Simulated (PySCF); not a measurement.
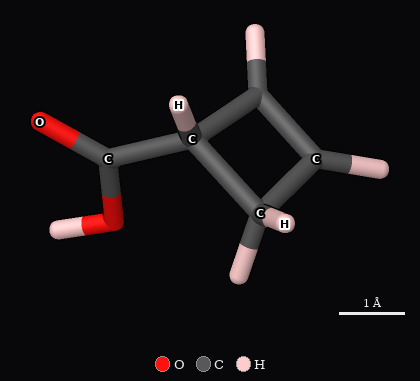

**Figure 1.** The structure as given in the input (stick view, seen at a tilt).

## Spin–spin coupling calculation of C₅H₆O₂

The run: spin–spin coupling calculation of C₅H₆O₂. Method and program: CAM-B3LYP/6-31G indirect spin-spin coupling, non-relativistic, IEF-PCM cyclohexane (PySCF 2.14.0).

The geometry comes from this level: GFN2-xTB. It belongs to a series of runs on one base structure; here: solvent cyclohexane; CAM-B3LYP/6-31G; conv 1e-06.

## Output
```
final grid: 110688 points
cycle   1  E = -344.0757228405  dE =  1.646e+00  |g| = 9.419e-01  |ddm| = 3.611e+00
cycle   2  E = -343.9052293635  dE =  1.705e-01  |g| = 1.388e+00  |ddm| = 2.189e+00
cycle   3  E = -344.2595806704  dE = -3.544e-01  |g| = 1.758e-01  |ddm| = 1.380e+00
cycle   4  E = -344.2649480357  dE = -5.367e-03  |g| = 6.254e-02  |ddm| = 1.869e-01
cycle   5  E = -344.2656380400  dE = -6.900e-04  |g| = 1.180e-02  |ddm| = 5.341e-02
cycle   6  E = -344.2656738974  dE = -3.586e-05  |g| = 3.054e-03  |ddm| = 1.767e-02
cycle   7  E = -344.2656763621  dE = -2.465e-06  |g| = 1.206e-03  |ddm| = 5.603e-03
cycle   8  E = -344.2656767535  dE = -3.913e-07  |g| = 3.307e-04  |ddm| = 1.628e-03
converged SCF energy = -344.2656767535

Indirect spin-spin couplings (Hz)
  i      j    bonds     total        FC       PSO       DSO        SD
  0 O    1 C    1     20.865     7.380    13.642    -0.157         -
  0 O    3 C    2     -1.431    -2.481     1.037     0.013         -
  0 O    4 C    3     -1.375    -1.459     0.062     0.022         -
  0 O    6 C    3     -0.921    -1.107     0.143     0.043         -
  0 O    7 H    3      2.410    -0.027     2.442    -0.004         -
  0 O    8 H    3     -0.539    -0.944     0.426    -0.021         -
  0 O   10 H    5     -0.154    -0.357     0.014     0.189         -
  0 O   11 H    4      0.513     0.228     0.120     0.165         -
  1 C    2 O    1     24.670    18.951     5.901    -0.182         -
  1 C    3 C    1     72.635    73.683    -1.415     0.367         -
  1 C    4 C    2     -7.952    -7.840    -0.194     0.081         -
  1 C    5 C    3      6.819     6.827     0.013    -0.021         -
  1 C    6 C    2     -3.330    -3.269    -0.117     0.056         -
  1 C    7 H    2     -4.516    -2.715    -1.405    -0.395         -
  1 C    8 H    2     -5.197    -5.122    -0.267     0.192         -
  1 C    9 H    3      1.268     1.173     0.038     0.057         -
  1 C   10 H    4     -1.015    -0.827     0.098    -0.286         -
  1 C   11 H    3      3.142     3.043    -0.147     0.246         -
  1 C   12 H    3      1.902     1.979     0.117    -0.193         -
  2 O    3 C    2    -18.185   -18.460     0.292    -0.017         -
  2 O    4 C    3      0.672     0.668     0.012    -0.008         -
  2 O    6 C    3     -1.385    -1.387     0.026    -0.024         -
  2 O    7 H    1    -73.357   -64.439    -8.311    -0.608         -
  2 O    8 H    3     -3.706    -3.910    -0.057     0.260         -
  2 O   10 H    5      0.212     0.132    -0.018     0.098         -
  2 O   11 H    4     -0.344    -0.194     0.089    -0.239         -
  2 O   12 H    4     -0.376    -0.445    -0.082     0.151         -
  3 C    4 C    1     46.442    46.455    -0.284     0.271         -
  3 C    5 C    2     -8.779    -8.615    -0.210     0.045         -
  3 C    6 C    1     42.552    41.147     1.142     0.263         -
  3 C    7 H    3      6.778     7.351     0.106    -0.678         -
  3 C    8 H    1    163.428   161.559     0.610     1.259         -
  3 C    9 H    2      2.031     2.249     0.061    -0.279         -
  3 C   10 H    3     12.806    13.262     0.093    -0.549         -
  3 C   11 H    2     -5.772    -6.082     0.344    -0.033         -
  3 C   12 H    2     -4.324    -4.552     0.281    -0.053         -
  4 C    5 C    1     82.961    92.150    -9.399     0.211         -
  4 C    6 C    2    -10.958   -10.861    -0.125     0.028         -
  4 C    7 H    4     -0.636    -0.347     0.124    -0.413         -
  4 C    8 H    2    -11.807   -11.923     0.207    -0.091         -
  4 C    9 H    1    170.054   169.328    -0.241     0.966         -
  4 C   10 H    2     -5.852    -3.890    -1.358    -0.604         -
  4 C   11 H    3     12.422    12.839    -0.023    -0.394         -
  4 C   12 H    3     11.935    12.362    -0.015    -0.412         -
  5 C    6 C    1     49.539    49.739    -0.425     0.224         -
  5 C    7 H    5     -0.206     0.098     0.126    -0.430         -
  5 C    8 H    3     11.513    11.920    -0.017    -0.390         -
  5 C    9 H    2     -6.083    -4.149    -1.318    -0.615         -
  5 C   10 H    1    166.168   165.529    -0.264     0.902         -
  5 C   11 H    2    -11.305   -11.331     0.174    -0.147         -
  5 C   12 H    2    -10.936   -10.957     0.213    -0.192         -
  6 C    7 H    4      0.171     0.530     0.133    -0.491         -
  6 C    8 H    2     -4.497    -4.703     0.320    -0.114         -
  6 C    9 H    3     10.988    11.450     0.138    -0.600         -
  6 C   10 H    2      1.635     1.944     0.098    -0.407         -
  6 C   11 H    1    160.648   158.965     0.649     1.034         -
  6 C   12 H    1    155.807   154.061     0.776     0.971         -
  7 H    8 H    4      0.474     2.141     0.802    -2.469         -
  7 H    9 H    5     -0.921     0.009     0.395    -1.325         -
  7 H   10 H    6     -1.083    -0.042     0.456    -1.497         -
  7 H   11 H    5     -1.379    -0.027     0.288    -1.640         -
  7 H   12 H    5     -1.158     0.142     0.641    -1.942         -
  8 H    9 H    3      1.783     2.403     0.450    -1.069         -
  8 H   10 H    4     -3.263    -1.973     0.739    -2.029         -
  8 H   11 H    3      1.519     2.733     0.844    -2.058         -
  8 H   12 H    3      5.368     5.188    -0.143     0.323         -
  9 H   10 H    3      3.708     5.010     0.298    -1.601         -
  9 H   11 H    4     -3.308    -1.956     0.757    -2.108         -
  9 H   12 H    4     -3.540    -2.188     0.758    -2.110         -
 10 H   11 H    3      1.836     2.608     0.448    -1.220         -
 10 H   12 H    3      1.735     2.576     0.490    -1.331         -
 11 H   12 H    2    -20.227   -19.155     1.037    -2.109         -
```

This output came from the following input.

## The input
```
{"job": {"kind": "j", "xc": "CAM-B3LYP", "basis": "6-31G", "solvent": "cyclohexane", "scf": {"conv": 1e-06}}, "charge": 0, "multiplicity": 1}
O      2.032144     0.777575    -1.506331
C      1.340616     0.191802    -0.715925
O      1.852836    -0.621055     0.217117
C     -0.153678     0.315779    -0.633802
C     -0.635518     1.074795     0.587307
C     -1.312136     0.045352     1.082428
C     -0.946974    -0.882964    -0.041215
H      2.820477    -0.635734     0.149866
H     -0.525564     0.701123    -1.584073
H     -0.451577     2.088196     0.890284
H     -1.915792    -0.104450     1.958045
H     -0.333300    -1.734573     0.242059
H     -1.775921    -1.215358    -0.663488
```

The first line tells a small driver script what to run in PySCF; the rest is the geometry in Å.

Launched with:
```bash
OMP_NUM_THREADS=1 python <driver script> task.json out
```

## Summary

- outcome: converged
- total energy: −344.265677 hartree
- HOMO: −8.57 eV
- LUMO: 1.32 eV
- dipole moment: 2.06 D
- hardware: 1 CPU thread, shared host
- wall time: 8.2 s
- peak memory: 0.61 GiB

Settings chosen away from the usual ones: solvent cyclohexane; CAM-B3LYP/6-31G; conv 1e-06.

Hardware: one thread of AMD EPYC 7B13. The machine was shared with other jobs.
